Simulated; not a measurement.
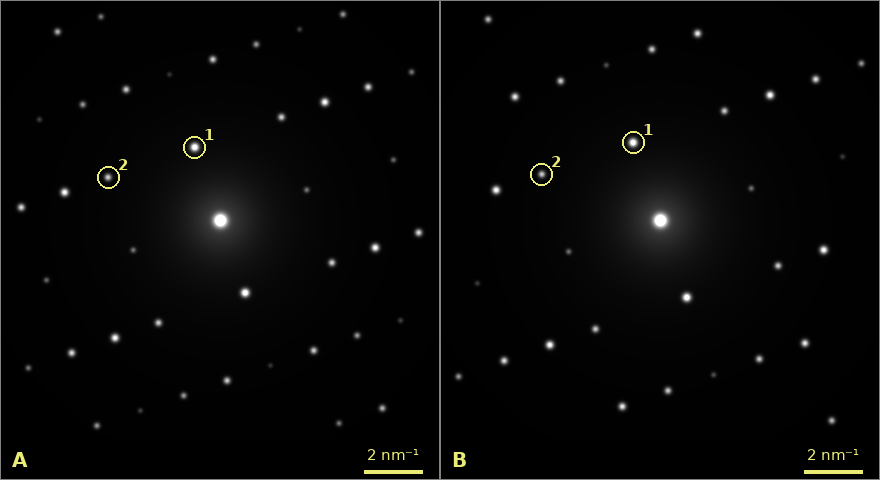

Kinematic electron diffraction patterns (200 kV, B = 0.5 Å², same scale) along [110] of the run's own cell, for the start and the end of one relaxation of K2As3 with DFT PBE, scalar-relativistic, plane waves, PAW. k mesh 6×6×6. The start is a generated model structure, and the relaxation ends in the nearest stationary point of its symmetry, not necessarily the ground state. Spot 1 is -1 1 0 and spot 2 is -1 1 2 in both.

Start structure:

```yaml
crystal:
  lattice:
    - [3.75723, 2.16924, 8.48350]
    - [-3.75723, 2.16924, 8.48350]
    - [0.00000, -4.33848, 8.48350]
  atoms:
    - { symbol: K, position: [0.37124, 0.37124, 0.37124] }
    - { symbol: K, position: [0.12876, 0.12876, 0.12876] }
    - { symbol: K, position: [0.62876, 0.62876, 0.62876] }
    - { symbol: K, position: [0.87124, 0.87124, 0.87124] }
    - { symbol: As, position: [0.43727, 0.06273, 0.25000] }
    - { symbol: As, position: [0.25000, 0.43727, 0.06273] }
    - { symbol: As, position: [0.06273, 0.25000, 0.43727] }
    - { symbol: As, position: [0.56273, 0.93727, 0.75000] }
    - { symbol: As, position: [0.75000, 0.56273, 0.93727] }
    - { symbol: As, position: [0.93727, 0.75000, 0.56273] }
```

> Which pattern belongs to the start structure, and which to the relaxed one?

A is the start: its cell gives d(1) = 3.757 Å, d(2) = 2.415 Å and an angle of 50.0°. B is the relaxed structure, with d(1) = 3.532 Å (-6.0 %), d(2) = 2.284 Å (-5.4 %) and 49.7°.

> Summarise the relaxation behind the change.

The volume changed by +2.2 % to 42.41 Å³ an atom; with the mean shift removed, the atoms moved by up to 0.41 Å relative to the cell; the space group stayed R-3c (No. 167); the free energy fell by 9.8 meV an atom. Relaxed cell: a = 10.628 Å, b = 10.628 Å, c = 10.628 Å, α = 38.82°, β = 38.82°, γ = 38.82°.

The PBE cell relaxation behind this (10 atoms in its input) took 12 min (wall time) on one thread of Intel Xeon Platinum 8259CL (Skylake/Cascade Lake), with a peak memory of 1.2 GiB. Launch command: `dft run input.yaml --threads 1 --pin off --max-ram 2560MiB --backend cpu --events-out ev --progress --plain --runs-dir out`. The host was shared, and the program was a development build.
